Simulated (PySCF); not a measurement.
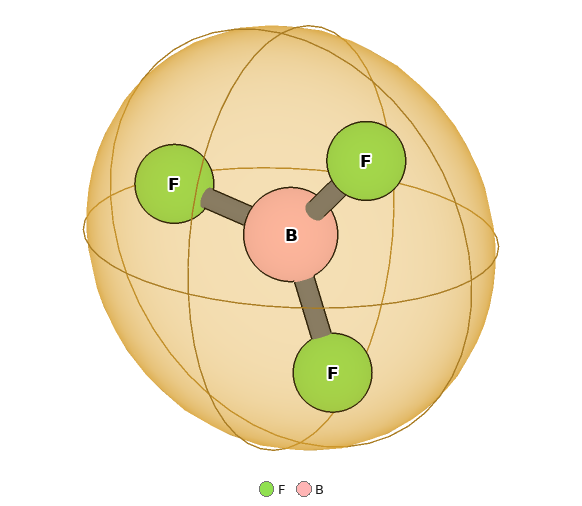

The ellipsoid shows the static dipole polarisability: its half-axes are proportional to the principal values. Geometry: a frame of a GFN2-xTB molecular-dynamics simulation, not a minimum. Computed with PBE0/def2-SVPD (PySCF 2.14.0).

Question: How large and how anisotropic is the polarisability?

Answer: Principal values 13.4, 17.0, 17.3 bohr³; mean 15.9 bohr³ (2.36 Å³); anisotropy 3.8 bohr³, so the longest axis is 1.29 times the shortest.

Cost: the TDDFT PBE0/def2-SVPD run behind this (4 atoms in its input) took 8.1 s (wall time) on one thread (processor not recorded).
